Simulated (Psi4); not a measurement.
# Field calculation of AlH4 (charge −1)

- system: AlH4, charge −1
- method: MP2-F12/aug-cc-pVDZ, RHF, sfX2C, in an applied electric field (Psi4 1.11)

The geometry comes from this level: GFN2-xTB.

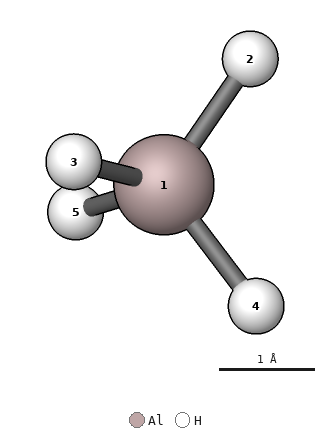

The structure (ball-and-stick view, seen at a tilt; atoms are numbered from 1 in the order of the input). Sticks mark near contacts. Bond lengths as drawn: Al–H 1.63 Å.

The input (alh4.dat)
```
memory 1600 MB

molecule {
  -1 1
  Al
  H 1 R2
  H 1 R3 2 A3
  H 1 R4 2 A4 3 D4
  H 1 R5 2 A5 3 D5

  R2 = 1.627245
  R3 = 1.628289
  A3 = 109.34962
  R4 = 1.627879
  A4 = 109.44175
  D4 = -119.7145
  R5 = 1.628243
  A5 = 109.58748
  D5 = 120.04885
  symmetry c1
  no_reorient
  no_com
}

set {
  scf_type       df
  freeze_core    true
  perturb_h      true
  perturb_with   dipole
  perturb_dipole [0.0, 0.0, 0.005]
  relativistic   x2c
}

e, wfn = energy('mp2-f12/aug-cc-pVDZ', return_wfn=True)
```

Hardware: 1 thread of AMD EPYC (Zen 3), 192 GiB of memory available, shared host.

Run as:
```bash
psi4 alh4.dat alh4.out -n 1
```

The program's output
```
Psi4 1.11 release

Relativistic analytic gradients are not implemented yet, re-routing to finite differences.

   => Loading Basis Set <=

    Name: AUG-CC-PVDZ
    Role: ORBITAL
    Keyword: BASIS

         ---------------------------------------------------------
                                   SCF
                              RHF Reference
                        1 Threads,   1525 MiB Core
         ---------------------------------------------------------

  ==> Geometry <==

    Molecular point group: c1
    Full point group: C1

    Geometry (in Angstrom), charge = -1, multiplicity = 1:

       Center              X                  Y                   Z               Mass
    ------------   -----------------  -----------------  -----------------  -----------------
         AL           0.000174289919    -0.000236500206    -0.000001398666    26.981538530000
         H            0.000174289919    -0.000236500206     1.627243601334     1.007825032230
         H            0.000174289919     1.536077556005    -0.539505048524     1.007825032230
         H           -1.333032895708    -0.761131686792    -0.541838231914     1.007825032230
         H            1.328018218085    -0.768377774526    -0.545862875752     1.007825032230

  Running in c1 symmetry.

  Rotational constants: A =      2.37033  B =      2.36588  C =      2.36450 [cm^-1]
  Rotational constants: A =  71060.68579  B =  70927.34101  C =  70885.77898 [MHz]
  Nuclear repulsion =   18.097726096213307

  Charge       = -1
  Multiplicity = 1
  Electrons    = 18
  Nalpha       = 9
  Nbeta        = 9

  ==> Algorithm <==

  SCF Algorithm Type is DF.
  DIIS enabled.
  MOM disabled.
  Fractional occupation disabled.
  Guess Type is SAD.
  Energy threshold   = 1.00e-08
  Density threshold  = 1.00e-08
  Integral threshold = 1.00e-12

  ==> Primary Basis <==

  Basis Set: AUG-CC-PVDZ
    Blend: AUG-CC-PVDZ
    Number of shells: 31
    Number of basis functions: 63
    Number of Cartesian functions: 65
    Spherical Harmonics?: true
    Max angular momentum: 2

   => Loading Basis Set <=

    Name: (AUG-CC-PVDZ AUX)
    Role: RIFIT
    Keyword: DF_BASIS_F12

   => Loading Basis Set <=

    Name: (AUG-CC-PVDZ AUX)
    Role: DECON
    Keyword: BASIS_RELATIVISTIC

  ==> Integral Setup <==

  DFHelper Memory: AOs need 0.006 GiB; user supplied 1.118 GiB.
  SCF_SUBTYPE=INCORE selected. In-core MEM_DF algorithm will be used.
  Using in-core AOs.

  ==> MemDFJK: Density-Fitted J/K Matrices <==

    J tasked:                   Yes
    K tasked:                   Yes
    wK tasked:                   No
    Memory [MiB]:              1144
    Algorithm:                 Core
    Schwarz Cutoff:           1E-12
    Mask sparsity (%):       0.0000
    Fitting Condition:        1E-10

   => Auxiliary Basis Set <=

  Basis Set: (AUG-CC-PVDZ AUX)
    Blend: AUG-CC-PVDZ-RI
    Number of shells: 64
    Number of basis functions: 184
    Number of Cartesian functions: 210
    Spherical Harmonics?: true
    Max angular momentum: 3

 OEINTS: Using relativistic (X2C) overlap, kinetic, and potential integrals.
  Perturbing V by 0.005000 mu(z).

  perturb_with = DIPOLE         ------------------------------------------------------------
         Spin-Free X2C Integrals at the One-Electron Level (SFX2C-1e)
         ------------------------------------------------------------

  ==> X2C Options <==

    Computational Basis: AUG-CC-PVDZ
    X2C Basis: (AUG-CC-PVDZ AUX)
    The X2C Hamiltonian will be computed in the X2C Basis

    Perturbing V by 0.005000 mu(z).

    Comparing only 63 out of 94 elements of H_Dirac

    The 1-norm of |H_X2C - H_Dirac| is: 41.986968379995

    WARNING: The X2C and Dirac Hamiltonians have substatially different eigenvalues!
             This is probably caused by the recontraction of the basis set.

  Minimum eigenvalue in the overlap matrix is 6.8360597501E-04.
  Reciprocal condition number of the overlap matrix is 9.2457919365E-05.
    Using symmetric orthogonalization.

  ==> Pre-Iterations <==

  SCF Guess: Superposition of Atomic Densities via on-the-fly atomic UHF (no occupation information).

   -------------------------
    Irrep   Nso     Nmo
   -------------------------
     A         63      63
   -------------------------
    Total      63      63
   -------------------------

  ==> Iterations <==

                           Total Energy        Delta E     RMS |[F,P]|

   @DF-RHF iter SAD:  -243.91744194279815   -2.43917e+02   0.00000e+00
   @DF-RHF iter   1:  -244.59700061623127   -6.79559e-01   2.23443e-03 DIIS/ADIIS
   @DF-RHF iter   2:  -244.62261553730912   -2.56149e-02   4.66293e-04 DIIS/ADIIS
   @DF-RHF iter   3:  -244.62379274812392   -1.17721e-03   1.38667e-04 DIIS/ADIIS
   @DF-RHF iter   4:  -244.62397459548887   -1.81847e-04   1.81388e-05 DIIS
   @DF-RHF iter   5:  -244.62397817482713   -3.57934e-06   1.96339e-06 DIIS
   @DF-RHF iter   6:  -244.62397820764502   -3.28179e-08   2.22845e-07 DIIS
   @DF-RHF iter   7:  -244.62397820811461   -4.69583e-10   4.38123e-08 DIIS
   @DF-RHF iter   8:  -244.62397820813931   -2.46985e-11   7.98748e-09 DIIS
  Energy and wave function converged.

  ==> Post-Iterations <==

    Orbital Energies [Eh]
    ---------------------

    Doubly Occupied:

       1A    -58.368207     2A     -4.660250     3A     -2.956226
       4A     -2.956035     5A     -2.956027     6A     -0.362627
       7A     -0.202343     8A     -0.194833     9A     -0.194392

    Virtual:

      10A      0.124093    11A      0.124184    12A      0.125265
      13A      0.176940    14A      0.207001    15A      0.234865
      16A      0.234908    17A      0.256744    18A      0.301502
      19A      0.301534    20A      0.307535    21A      0.307584
      22A      0.317247    23A      0.464945    24A      0.471645
      25A      0.471883    26A      0.483190    27A      0.496744
      28A      0.521149    29A      0.524038    30A      0.524050
      31A      0.589255    32A      0.589278    33A      0.618878
      34A      0.619179    35A      0.624380    36A      0.714109
      37A      0.718881    38A      0.719304    39A      0.795481
      40A      0.796367    41A      0.798938    42A      0.955197
      43A      0.955297    44A      0.994893    45A      1.076236
      46A      1.082716    47A      1.082892    48A      1.310187
      49A      1.419216    50A      1.425756    51A      1.426082
      52A      2.063932    53A      2.063999    54A      2.069010
      55A      2.173793    56A      2.174493    57A      2.178826
      58A      2.218657    59A      2.218847    60A      2.271531
      61A      2.342621    62A      2.349203    63A      2.350288

    Final Occupation by Irrep:
              A
    DOCC [     9 ]
    NA   [     9 ]
    NB   [     9 ]

  @DF-RHF Final Energy:  -244.62397820813931

   => Energetics <=

    Nuclear Repulsion Energy =             18.0977260962133073
    One-Electron Energy =                -379.7415305448625986
    Two-Electron Energy =                 117.0198262405099854
    Total Energy =                       -244.6239782081393059

Computation Completed

Properties will be evaluated at   0.000000,   0.000000,   0.000000 [a0]

Properties computed using the SCF density matrix

 Multipole Moments:

 ------------------------------------------------------------------------------------
     Multipole            Electronic (a.u.)      Nuclear  (a.u.)        Total (a.u.)
 ------------------------------------------------------------------------------------

 L = 1.  Multiply by 2.5417464519 to convert [e a0] to [Debye]
 Dipole X            :          0.0084470           -0.0045360            0.0039110
 Dipole Y            :         -0.0118255            0.0061550           -0.0056705
 Dipole Z            :         -0.2495540            0.0000364           -0.2495176
 Magnitude           :                                                    0.2496127

 ------------------------------------------------------------------------------------

	total time  =          1 seconds =       0.02 minutes

  //>>>>>>>>>>>>>>>>>>>>>>>>>>>>>>>>>>>//
  //               DFMP2               //
  //<<<<<<<<<<<<<<<<<<<<<<<<<<<<<<<<<<<//

   => Loading Basis Set <=

    Name: (AUG-CC-PVDZ AUX)
    Role: RIFIT
    Keyword: DF_BASIS_F12

	 --------------------------------------------------------
	                          DF-MP2
	      2nd-Order Density-Fitted Moller-Plesset Theory
	              RMP2 Wavefunction,   1 Threads

	 --------------------------------------------------------

   => Auxiliary Basis Set <=

  Basis Set: (AUG-CC-PVDZ AUX)
    Blend: AUG-CC-PVDZ-RI
    Number of shells: 64
    Number of basis functions: 184
    Number of Cartesian functions: 210
    Spherical Harmonics?: true
    Max angular momentum: 3

	 --------------------------------------------------------
	                 NBF =    63, NAUX =   184
	 --------------------------------------------------------
	   CLASS    FOCC     OCC    AOCC    AVIR     VIR    FVIR
	   PAIRS       5       9       4      54      54       0
	 --------------------------------------------------------

	-----------------------------------------------------------
	 ==================> DF-MP2 Energies <====================
	-----------------------------------------------------------
	 Reference Energy          =    -244.6239782081393059 [Eh]
	 Singles Energy            =      -0.0000000000000000 [Eh]
	 Same-Spin Energy          =      -0.0084659545009117 [Eh]
	 Opposite-Spin Energy      =      -0.1045271883947835 [Eh]
	 Correlation Energy        =      -0.1129931428956952 [Eh]
	 Total Energy              =    -244.7369713510350095 [Eh]
	-----------------------------------------------------------
	 ================> DF-SCS-MP2 Energies <==================
	-----------------------------------------------------------
	 SCS Same-Spin Scale       =       0.3333333333333333 [-]
	 SCS Opposite-Spin Scale   =       1.2000000000000000 [-]
	 SCS Same-Spin Energy      =      -0.0028219848336372 [Eh]
	 SCS Opposite-Spin Energy  =      -0.1254326260737401 [Eh]
	 SCS Correlation Energy    =      -0.1282546109073774 [Eh]
	 SCS Total Energy          =    -244.7522328190466965 [Eh]
	-----------------------------------------------------------

	total time  =          0 seconds =       0.00 minutes

  //>>>>>>>>>>>>>>>>>>>>>>>>>>>>>>>>>>>//
  //              MP2-F12              //
  //<<<<<<<<<<<<<<<<<<<<<<<<<<<<<<<<<<<//

 -----------------------------------------------------------
                      DF-MP2-F12/3C(FIX)
             Density-Fitted Explicitly Correlated
               2nd Order Moeller-Plesset Theory
                RMP2 Wavefunction,  1 Threads

 -----------------------------------------------------------

 Using DF INCORE algorithm

 ===> Forming the OBS and CABS <===

  Orbital Basis Set (OBS)
  Basis Set: AUG-CC-PVDZ
    Blend: AUG-CC-PVDZ
    Number of shells: 31
    Number of basis functions: 63
    Number of Cartesian functions: 65
    Spherical Harmonics?: true
    Max angular momentum: 2

  Complementary Auxiliary Basis Set (CABS)
    Orthogonalizing basis for space RIBS.
    0 linear dependencies will be 'removed'.
    Projecting out 'ALL' from 'RIBS' to obtain space 'CABS'
    0 linear dependencies will be 'removed'.
        Orbital space before projecting out:    (n = 1): 221
        Orbital space after projecting out:     (n = 1): 158

  Basis Set: CABS
    Blend: AUG-CC-PVDZ + AUG-CC-PVDZ-OPTRI
    Number of shells: 81
    Number of basis functions: 221
    Number of Cartesian functions: 250
    Spherical Harmonics?: true
    Max angular momentum: 4

  Auxiliary Basis Set
  Basis Set: (AUG-CC-PVDZ AUX)
    Blend: AUG-CC-PVDZ-RI
    Number of shells: 64
    Number of basis functions: 184
    Number of Cartesian functions: 210
    Spherical Harmonics?: true
    Max angular momentum: 3

  Frozen Core Orbitals:   5

  ----------------------------------------
      NOCC   NOBS   NCABS    NRI   NAUX
  ----------------------------------------
         9     63     158    221    184
  ----------------------------------------

 ===> Forming the Integrals <===
 No screening will be used to compute integrals
   Fock Matrix
   One-Electron Integrals
     Forming J
     Forming K

 ===> Forming the F12 Intermediate Tensors <===
   [J_AB]^(-1)
   V Intermediate
   X Intermediate
   C Intermediate
   B Intermediate

 ===> Computing F12/3C(FIX) Energy Correction <===

  i   j  |     E_F12(Singlet)     E_F12(Triplet)            E_F12
 ----------------------------------------------------------------------
  6   6  |    -0.001750249805     0.000000000000      -0.001750249805
  6   7  |    -0.003496551630    -0.000312917939      -0.003809469569
  6   8  |    -0.003268038535    -0.000315177484      -0.003583216019
  6   9  |    -0.003265688842    -0.000315938524      -0.003581627365
  7   7  |    -0.003442215797     0.000000000000      -0.003442215797
  7   8  |    -0.001484263592    -0.000349761627      -0.001834025220
  7   9  |    -0.001398000072    -0.000351032675      -0.001749032747
  8   8  |    -0.003198436581     0.000000000000      -0.003198436581
  8   9  |    -0.002257163315    -0.000350760661      -0.002607923976
  9   9  |    -0.003241764527     0.000000000000      -0.003241764527

 ===> DF-MP2-F12/3C(FIX) Energies <===

     RHF Reference Energy:              -244.623978208139
     CABS Singles Correction:            -0.010779724315
     CABS-corrected Reference Energy:   -244.634757932454
     MP2 Correlation Energy:             -0.112993142896
     F12/3C(FIX) Correction Energy:      -0.028797961607
     MP2-F12/3C(FIX) Correlation Energy: -0.141791104502
  Total DF-MP2-F12/3C(FIX) Energy:      -244.776549036956

	total time  =          5 seconds =       0.08 minutes

    Psi4 run time: 0:00:06.78
```

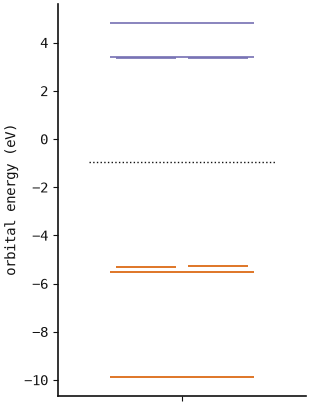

Orbital energies near the frontier (SCF reference); the dotted line parts filled from empty levels, and levels within 0.02 eV of each other stand side by side. Highest filled −5.29 eV, lowest empty 3.38 eV, 8.67 eV apart.

Results in brief

```json
{"quantity": "outcome", "value": "converged"}
{"quantity": "total energy", "value": "−244.776549 hartree"}
{"quantity": "SCF energy", "value": "−244.623978 hartree"}
{"quantity": "MP2 energy", "value": "−244.736971 hartree"}
{"quantity": "correlation energy", "value": "−0.141791 hartree"}
{"quantity": "basis functions", "value": "63"}
{"quantity": "HOMO of the SCF reference", "value": "−5.29 eV"}
{"quantity": "LUMO of the SCF reference", "value": "3.38 eV"}
{"quantity": "wall time", "value": "8.7 s"}
{"quantity": "peak memory", "value": "0.54 GiB"}
```
